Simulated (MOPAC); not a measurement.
Run report: C₂H₇AlO₂, geometry relaxation (part 1 of 2)

The run: geometry relaxation of C₂H₇AlO₂, SMILES C[O][Al]([CH3])[OH]. Method and program: PM3, closed shell (MOPAC 23.2.5).

The geometry comes from this level: PBE0-D4/def2-TZVP.

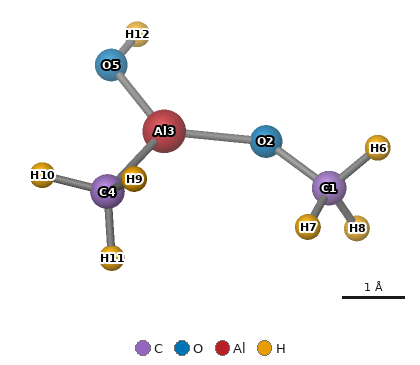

The input geometry (ball-and-stick view, seen at a tilt; atoms are numbered from 1 in the order of the input). Sticks mark near contacts.

### Summary

| quantity | value |
| --- | --- |
| outcome | converged |
| total energy | −36.212434 hartree |
| dispersion energy | 0.000000 hartree |
| heat of formation | −152.65 kcal/mol |
| basis functions | 27 |
| largest force | 0.042 eV/Å |
| HOMO | −10.32 eV |
| LUMO | −1.11 eV |
| dipole moment | 0.99 D |
| hardware | 1 thread of Arm Neoverse N1, 60 GiB of memory available, shared host |
| peak memory | 0.12 GiB |

MOPAC's energies along a path are heats of formation.

### Input (mol.mop)
```
PM3 GNORM=2 DISP EF CYCLES=400 THREADS=1 AUX(PRECISION=6)


C     -1.404700 +1    -0.274300 +1     1.507100 +1
O     -0.217900 +1     0.396400 +1     1.210800 +1
Al     0.797400 +1     0.468400 +1    -0.138700 +1
C      0.451400 +1    -0.514700 +1    -1.773000 +1
O      2.171000 +1     1.453800 +1    -0.023400 +1
H     -2.196100 +1     0.442900 +1     1.751600 +1
H     -1.761400 +1    -0.896000 +1     0.674900 +1
H     -1.266100 +1    -0.926900 +1     2.376200 +1
H     -0.519800 +1    -0.248600 +1    -2.200500 +1
H      1.216700 +1    -0.314600 +1    -2.525900 +1
H      0.432100 +1    -1.593500 +1    -1.591900 +1
H      2.374200 +1     1.952100 +1     0.766700 +1
```

Launch command:
```bash
mopac mol.mop
```

### What the program printed
```
MOPAC v23.2.5
PM3 CALCULATION RESULTS

 *  PM3        - The PM3 Hamiltonian to be used
 *  EF         - USE EF ROUTINE FOR MINIMUM SEARCH
 *  THREADS=1  - MULTI-THREADING NOT USED
 *  CYCLES=    - DO A MAXIMUM OF 400 STEPS
 *  GNORM      - EXIT WHEN GRADIENT NORM DROPS BELOW 2.000
 *  AUX        - OUTPUT AUXILIARY INFORMATION
 *  DISP       - PRINT DISPERSION AND HYDROGEN BOND ENERGIES
PM3 GNORM=2 DISP EF CYCLES=400 THREADS=1 AUX(PRECISION=6)

   ATOM   CHEMICAL          X               Y               Z
  NUMBER   SYMBOL      (ANGSTROMS)     (ANGSTROMS)     (ANGSTROMS)

     1       C         -1.40470000  *  -0.27430000  *   1.50710000  *
     2       O         -0.21790000  *   0.39640000  *   1.21080000  *
     3      Al          0.79740000  *   0.46840000  *  -0.13870000  *
     4       C          0.45140000  *  -0.51470000  *  -1.77300000  *
     5       O          2.17100000  *   1.45380000  *  -0.02340000  *
     6       H         -2.19610000  *   0.44290000  *   1.75160000  *
     7       H         -1.76140000  *  -0.89600000  *   0.67490000  *
     8       H         -1.26610000  *  -0.92690000  *   2.37620000  *
     9       H         -0.51980000  *  -0.24860000  *  -2.20050000  *
    10       H          1.21670000  *  -0.31460000  *  -2.52590000  *
    11       H          0.43210000  *  -1.59350000  *  -1.59190000  *
    12       H          2.37420000  *   1.95210000  *   0.76670000  *

          CARTESIAN COORDINATES

    NO.       ATOM           X           Y           Z

     1         C         -1.4047     -0.2743      1.5071
     2         O         -0.2179      0.3964      1.2108
     3        Al          0.7974      0.4684     -0.1387
     4         C          0.4514     -0.5147     -1.7730
     5         O          2.1710      1.4538     -0.0234
     6         H         -2.1961      0.4429      1.7516
     7         H         -1.7614     -0.8960      0.6749
     8         H         -1.2661     -0.9269      2.3762
     9         H         -0.5198     -0.2486     -2.2005
    10         H          1.2167     -0.3146     -2.5259
    11         H          0.4321     -1.5935     -1.5919
    12         H          2.3742      1.9521      0.7667

           Empirical Formula: C2 H7 O2 Al  =    12 atoms

      MOLECULAR POINT GROUP   :   Cs

      RHF CALCULATION, NO. OF DOUBLY OCCUPIED LEVELS = 15

          Geometry optimization using EF

          DIAGONAL MATRIX USED AS START HESSIAN
```

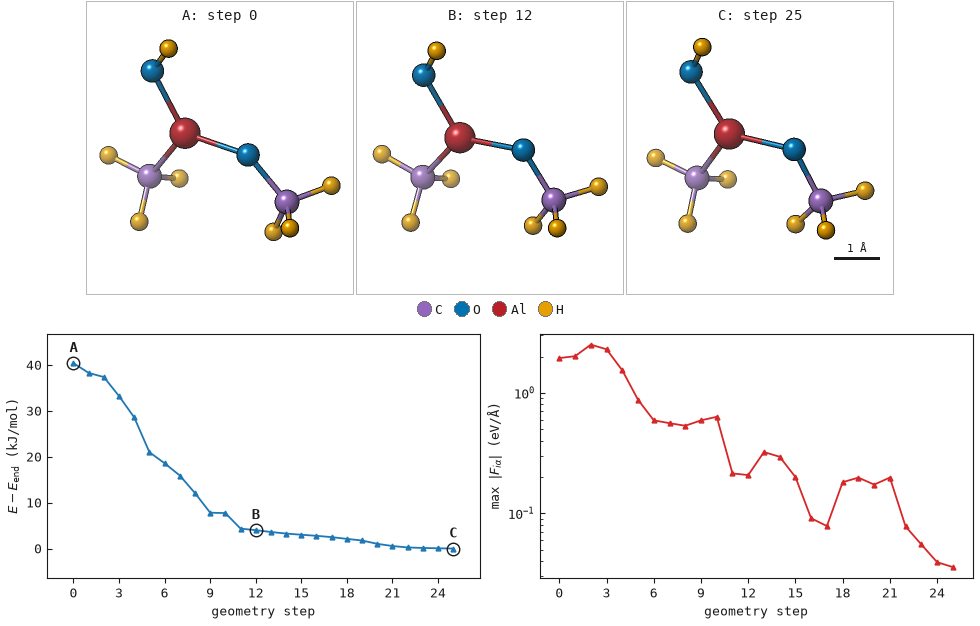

Frames of the relaxation (ball-and-stick view, seen at a tilt) above the curves, on which the letters mark them (steps are counted from 0).

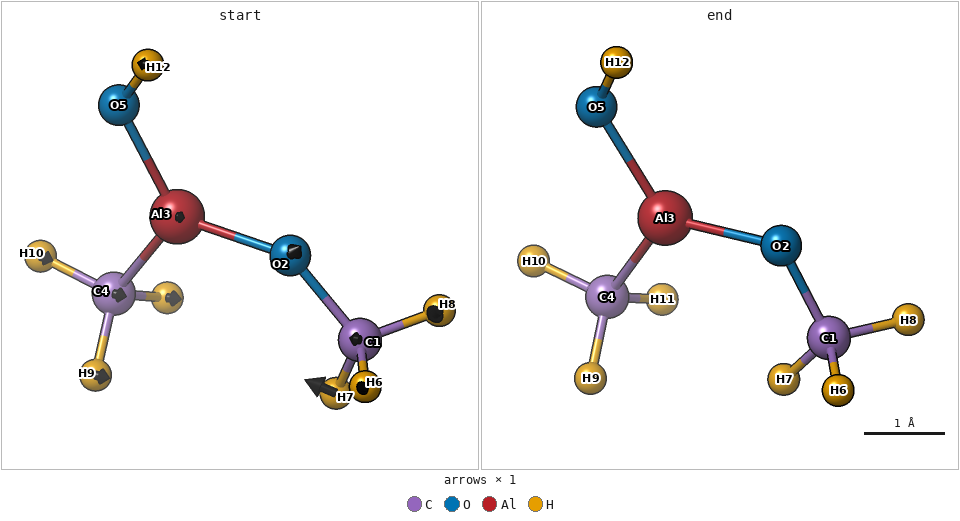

Before (left) and after (right) the relaxation, at one scale (ball-and-stick view, seen at a tilt). The black arrows give the displacements, at true length. Over 25 geometry steps the energy falls by 40.4 kJ/mol. The largest force component goes from 1.9 to 0.036 eV/Å. The largest move after the best rigid fit is that of H7, 0.45 Å. Largest moves by element: H 0.45 Å, O 0.25 Å, C 0.20 Å, Al 0.12 Å. Among the contacts that change: O2–Al3 1.690 → 1.737 Å, Al3–C4 1.938 → 1.901 Å, Al3–O5 1.694 → 1.727 Å, C1–O2 1.395 → 1.379 Å. Among the angles that change: C1–O2–Al3 134.5° → 112.9°, O2–Al3–C4 123.0° → 126.6°, C4–Al3–O5 119.8° → 116.9°. (Atoms are counted from 1 in the order of the input.)

```
 CYCLE:     1 TIME:   0.008 TIME LEFT:  2.00D  GRAD.:    97.652 HEAT: -142.9892
 CYCLE:     2 TIME:   0.008 TIME LEFT:  2.00D  GRAD.:   115.472 HEAT: -143.4973
 CYCLE:     3 TIME:   0.008 TIME LEFT:  2.00D  GRAD.:   105.979 HEAT: -143.7129
 CYCLE:     4 TIME:   0.000 TIME LEFT:  2.00D  GRAD.:   108.923 HEAT: -144.7056
 CYCLE:     5 TIME:   0.000 TIME LEFT:  2.00D  GRAD.:    78.517 HEAT: -145.8158
 CYCLE:     6 TIME:   0.008 TIME LEFT:  2.00D  GRAD.:    44.179 HEAT: -147.6290
 CYCLE:     7 TIME:   0.008 TIME LEFT:  2.00D  GRAD.:    25.997 HEAT: -148.2028
 CYCLE:     8 TIME:   0.000 TIME LEFT:  2.00D  GRAD.:    26.751 HEAT: -148.8412
 CYCLE:     9 TIME:   0.008 TIME LEFT:  2.00D  GRAD.:    24.574 HEAT: -149.7565
 CYCLE:    10 TIME:   0.000 TIME LEFT:  2.00D  GRAD.:    37.238 HEAT: -150.7786
 CYCLE:    11 TIME:   0.008 TIME LEFT:  2.00D  GRAD.:    34.529 HEAT: -150.7976
 CYCLE:    12 TIME:   0.000 TIME LEFT:  2.00D  GRAD.:    12.146 HEAT: -151.6070
 CYCLE:    13 TIME:   0.008 TIME LEFT:  2.00D  GRAD.:    12.760 HEAT: -151.6878
 CYCLE:    14 TIME:   0.000 TIME LEFT:  2.00D  GRAD.:    13.969 HEAT: -151.7827
 CYCLE:    15 TIME:   0.008 TIME LEFT:  2.00D  GRAD.:    12.291 HEAT: -151.8652
 CYCLE:    16 TIME:   0.000 TIME LEFT:  2.00D  GRAD.:     8.993 HEAT: -151.9256
 CYCLE:    17 TIME:   0.008 TIME LEFT:  2.00D  GRAD.:     5.853 HEAT: -151.9825
 CYCLE:    18 TIME:   0.000 TIME LEFT:  2.00D  GRAD.:     4.899 HEAT: -152.0498
 CYCLE:    19 TIME:   0.008 TIME LEFT:  2.00D  GRAD.:     8.294 HEAT: -152.1418
 CYCLE:    20 TIME:   0.000 TIME LEFT:  2.00D  GRAD.:     8.873 HEAT: -152.2258
 CYCLE:    21 TIME:   0.008 TIME LEFT:  2.00D  GRAD.:     9.261 HEAT: -152.3987
 CYCLE:    22 TIME:   0.000 TIME LEFT:  2.00D  GRAD.:     9.231 HEAT: -152.5137
 CYCLE:    23 TIME:   0.008 TIME LEFT:  2.00D  GRAD.:     4.838 HEAT: -152.5876
 CYCLE:    24 TIME:   0.000 TIME LEFT:  2.00D  GRAD.:     3.000 HEAT: -152.6141
 CYCLE:    25 TIME:   0.008 TIME LEFT:  2.00D  GRAD.:     2.235 HEAT: -152.6316
 CYCLE:    26 TIME:   0.000 TIME LEFT:  2.00D  GRAD.:     1.848 HEAT: -152.6456

     GRADIENT =  1.84829 IS LESS THAN CUTOFF =  2.00000

 -------------------------------------------------------------------------------
 PM3 GNORM=2 DISP EF CYCLES=400 THREADS=1 AUX(PRECISION=6)

     GEOMETRY OPTIMISED USING EIGENVECTOR FOLLOWING (EF).
     SCF FIELD WAS ACHIEVED

                              PM3 CALCULATION

          FINAL HEAT OF FORMATION =       -152.64564 KCAL/MOL =    -638.66936 KJ/MOL

          TOTAL ENERGY            =     -22723.64559 KCAL/MOL = ELECTRONIC ENERGY + CORE-CORE REPULSION
          ENERGY OF ATOMS         =      22570.99995 KCAL/MOL
                              SUM =       -152.64564 KCAL/MOL
          DISPERSION ENERGY       =          0.00000 KCAL/MOL
                              SUM =       -152.64564 KCAL/MOL = FINAL HEAT OF FORMATION

          TOTAL ENERGY            =       -985.39054 EV
          ELECTRONIC ENERGY       =      -3001.82725 EV
          CORE-CORE REPULSION     =       2016.43672 EV
          COSMO AREA              =        129.07 SQUARE ANGSTROMS
          COSMO VOLUME            =        118.09 CUBIC ANGSTROMS

          GRADIENT NORM           =          1.84829          =       0.53356 PER ATOM
          IONIZATION POTENTIAL    =         10.321599 EV
          HOMO LUMO ENERGIES (EV) =        -10.322 -1.106
          NO. OF FILLED LEVELS    =         15
          MOLECULAR WEIGHT        =         90.0576         POINT GROUP:  C1

          MOLECULAR DIMENSIONS (Angstroms)

            Atom       Atom       Distance
            H    10    H     6     5.20728
            H    12    H     9     4.63664
            H     9    H     8     2.15783

          SCF CALCULATIONS        =         30

          WALL-CLOCK TIME         =      0.133 SECONDS
          COMPUTATION TIME        =      0.083 SECONDS

   ATOM   CHEMICAL          X               Y               Z
  NUMBER   SYMBOL      (ANGSTROMS)     (ANGSTROMS)     (ANGSTROMS)

     1       C         -1.32429054  *  -0.29385020  *   1.31221155  *
     2       O         -0.17852088  *   0.46895979  *   1.39858350  *
     3      Al          0.74921114  *   0.46320313  *  -0.06978437  *
     4       C          0.36742176  *  -0.52601710  *  -1.64802616  *
     5       O          2.17040187  *   1.44357506  *  -0.08619035  *
     6       H         -2.18708368  *   0.34571927  *   1.54871183  *
     7       H         -1.46997621  *  -0.74340925  *   0.31724392  *
     8       H         -1.28093800  *  -1.09640706  *   2.06254380  *
     9       H         -0.60943533  *  -0.25968674  *  -2.06136517  *
    10       H          1.12289890  *  -0.33363416  *  -2.41338909  *
    11       H          0.35877609  *  -1.59996536  *  -1.44249184  *
    12       H          2.45249412  *   1.98787257  *   0.62662934  *

                             CARTESIAN COORDINATES

   1    C       -1.324290539    -0.293850199     1.312211554
   2    O       -0.178520878     0.468959791     1.398583497
   3   Al        0.749211145     0.463203128    -0.069784366
   4    C        0.367421761    -0.526017103    -1.648026158
   5    O        2.170401865     1.443575056    -0.086190349
   6    H       -2.187083678     0.345719268     1.548711829
   7    H       -1.469976210    -0.743409246     0.317243923
   8    H       -1.280938000    -1.096407062     2.062543802
   9    H       -0.609435326    -0.259686744    -2.061365169
  10    H        1.122898899    -0.333634156    -2.413389086
  11    H        0.358776095    -1.599965361    -1.442491843
  12    H        2.452494125     1.987872566     0.626629339

           Empirical Formula: C2 H7 O2 Al  =    12 atoms

      MOLECULAR POINT GROUP   :   C1

                  EIGENVALUES
 -37.20173 -35.35293 -28.63362 -25.63630 -16.46700 -16.37478 -15.46543 -15.41601
 -13.51080 -13.23249 -12.57047 -11.98168 -11.15139 -10.46094 -10.32160  -1.10566
   1.11523   1.22806   2.53253   3.90980   4.55521   4.56165   4.64787   4.71822
   4.84957   5.51134   5.67229

              NET ATOMIC CHARGES AND DIPOLE CONTRIBUTIONS

  ATOM NO.   TYPE          CHARGE      No. of ELECS.   s-Pop       p-Pop
    1          C           0.106384        3.8936     1.11624     2.77738
    2          O          -0.451119        6.4511     1.81017     4.64094
    3         Al           0.790692        2.2093     0.64504     1.56427
    4          C          -0.310794        4.3108     1.18620     3.12459
    5          O          -0.495333        6.4953     1.74795     4.74739
    6          H           0.012258        0.9877     0.98774
    7          H           0.000913        0.9991     0.99909
    8          H           0.011016        0.9890     0.98898
    9          H           0.041145        0.9589     0.95886
   10          H           0.048404        0.9516     0.95160
   11          H           0.041179        0.9588     0.95882
   12          H           0.205257        0.7947     0.79474
 DIPOLE           X         Y         Z       TOTAL
 POINT-CHG.    -0.730    -0.583    -0.394     1.014
 HYBRID        -0.082     0.052     0.215     0.236
 SUM           -0.813    -0.531    -0.179     0.987

          ATOMIC ORBITAL ELECTRON POPULATIONS

     Atom    s        px        py        pz
    1  C   1.11624   0.88052   0.93277   0.96409
    2  O   1.81017   1.35779   1.62576   1.65740
    3 Al   0.64504   0.45128   0.49846   0.61453
    4  C   1.18620   1.01019   1.02936   1.08505
    5  O   1.74795   1.63447   1.57711   1.53581
    6  H   0.98774
    7  H   0.99909
    8  H   0.98898
    9  H   0.95886
   10  H   0.95160
   11  H   0.95882
   12  H   0.79474

 *                    *
 * JOB ENDED NORMALLY *
 *                    *

 TOTAL JOB TIME:             0.13 SECONDS

 == MOPAC DONE ==
```

### Trajectory as extended XYZ (Å, eV, eV/Å), 26 frames, from step=0 to step=25
```
12
Properties=species:S:1:pos:R:3:forces:R:3 step=0 energy=-6.20060
C    -1.4047   -0.2743    1.5071    1.2746   0.3492  -1.1299
O    -0.2179    0.3964    1.2108   -1.5834  -0.1878   1.9419
Al    0.7974    0.4684   -0.1387   -1.1855  -1.4240  -1.3544
C     0.4514   -0.5147   -1.7730    0.0630   0.0584   0.0401
O     2.1710    1.4538   -0.0234    0.9550   1.0168   0.8091
H    -2.1961    0.4429    1.7516    0.0587   0.2201   0.0109
H    -1.7614   -0.8960    0.6749    0.1623   0.0578  -0.1161
H    -1.2661   -0.9269    2.3762    0.2018   0.0095   0.1069
H    -0.5198   -0.2486   -2.2005    0.0759   0.0868   0.1208
H     1.2167   -0.3146   -2.5259   -0.0293   0.0246   0.0934
H     0.4321   -1.5935   -1.5919    0.0568   0.1098   0.1094
H     2.3742    1.9521    0.7667   -0.0498  -0.3212  -0.6321
12
Properties=species:S:1:pos:R:3:forces:R:3 step=1 energy=-6.22263
C    -1.3828   -0.2626    1.4776   -1.0166  -0.7692   0.8975
O    -0.2377    0.3963    1.2705    2.0128   0.9715  -1.0168
Al    0.7827    0.4402   -0.1804   -0.7922   0.1755   1.5740
C     0.4525   -0.5135   -1.7703   -0.0230  -0.0355  -0.0875
O     2.1875    1.4774   -0.0046   -1.2278  -1.6975  -1.8878
H    -2.1942    0.4490    1.7533    0.3182  -0.1022  -0.2056
H    -1.7584   -0.8938    0.6732    0.2282  -0.0184  -0.4654
H    -1.2620   -0.9252    2.3809    0.0124   0.3567  -0.5656
H    -0.5187   -0.2468   -2.1961   -0.0291   0.0485  -0.0114
H     1.2161   -0.3144   -2.5232    0.0381   0.0060  -0.0526
H     0.4330   -1.5911   -1.5877    0.0324  -0.0513   0.0355
H     2.3743    1.9458    0.7460    0.4465   1.1158   1.7856
12
Properties=species:S:1:pos:R:3:forces:R:3 step=2 energy=-6.23198
C    -1.3813   -0.2735    1.4645   -0.6125   0.1205   0.5448
O    -0.2281    0.4160    1.2950    1.1883   0.4559  -0.8266
Al    0.7674    0.4271   -0.1576   -0.2987   0.4222   1.1412
C     0.4592   -0.5064   -1.7742   -0.3391  -0.3018   0.2656
O     2.1844    1.4680   -0.0446   -0.3545   0.7568   2.4564
H    -2.1899    0.4500    1.7406    0.3597  -0.2780  -0.2722
H    -1.7533   -0.8932    0.6438    0.3787   0.0952  -0.3623
H    -1.2598   -0.9178    2.3563    0.0218  -0.0265  -0.2003
H    -0.5164   -0.2426   -2.1937    0.0161   0.0449  -0.0301
H     1.2184   -0.3112   -2.5211    0.2027   0.0846  -0.1569
H     0.4359   -1.5883   -1.5831    0.0456   0.1032  -0.0490
H     2.3791    1.9662    0.8063   -0.6079  -1.4771  -2.5106
12
Properties=species:S:1:pos:R:3:forces:R:3 step=3 energy=-6.27503
C    -1.3906   -0.2843    1.4845    1.2664   1.3499  -1.8648
O    -0.1954    0.4352    1.2559   -2.2954  -0.6912   2.0468
Al    0.7568    0.4292   -0.1246    0.8962   0.0125  -1.5165
C     0.4549   -0.5118   -1.7823   -0.0095   0.0292   0.3313
O     2.1726    1.4624   -0.0262   -0.6765  -0.4547   0.0874
H    -2.1817    0.4432    1.7272    0.0784   0.0085  -0.0637
H    -1.7457   -0.8923    0.6189    0.5077   0.3753   0.2732
H    -1.2574   -0.9142    2.3361    0.2517  -0.6523   0.7531
H    -0.5167   -0.2405   -2.1963   -0.0397   0.0590  -0.0345
H     1.2205   -0.3089   -2.5318   -0.0088   0.0545   0.1299
H     0.4369   -1.5865   -1.5871    0.0381  -0.0359  -0.0311
H     2.3769    1.9531    0.7527   -0.0086  -0.0548  -0.1110
12
Properties=species:S:1:pos:R:3:forces:R:3 step=4 energy=-6.32317
C    -1.3841   -0.2693    1.4407    1.1155  -0.2251   1.5358
O    -0.1991    0.4224    1.2926   -0.4992  -0.0819   0.1830
Al    0.7724    0.4524   -0.1327   -1.4548  -1.1345  -0.3095
C     0.4509   -0.5164   -1.7621    0.1838   0.4635  -0.4967
O     2.1501    1.4433   -0.0280    0.5600   0.2232  -0.3505
H    -2.1771    0.4322    1.7183   -0.0954   0.2269  -0.1206
H    -1.7362   -0.8862    0.6264    0.3031  -0.1300  -0.6450
H    -1.2530   -0.9330    2.3689   -0.1537   0.5770  -1.1209
H    -0.5185   -0.2408   -2.2019    0.1850  -0.0105   0.1830
H     1.2209   -0.3059   -2.5348   -0.3763  -0.0561   0.5735
H     0.4378   -1.5883   -1.5956    0.0243  -0.1961   0.1212
H     2.3741    1.9464    0.7228    0.2076   0.3436   0.4466
12
Properties=species:S:1:pos:R:3:forces:R:3 step=5 energy=-6.40180
C    -1.3687   -0.2642    1.4574   -0.4644  -0.7267   0.1587
O    -0.2128    0.4224    1.3005    0.8282   0.4908  -0.3025
Al    0.7615    0.4382   -0.1419   -0.8753  -0.4217   0.3515
C     0.4578   -0.5092   -1.7694   -0.2507  -0.1082   0.0738
O     2.1567    1.4479   -0.0282   -0.0593  -0.0996  -0.1307
H    -2.1781    0.4364    1.7120    0.0123   0.1140  -0.0828
H    -1.7312   -0.8860    0.6119    0.5636   0.3284   0.0353
H    -1.2544   -0.9259    2.3480   -0.0156   0.1418  -0.4039
H    -0.5150   -0.2407   -2.1995    0.0932   0.0133   0.0717
H     1.2188   -0.3065   -2.5220    0.0766   0.0678   0.0551
H     0.4396   -1.5911   -1.5929    0.0322   0.0984   0.0256
H     2.3761    1.9516    0.7313    0.0591   0.1017   0.1480
```
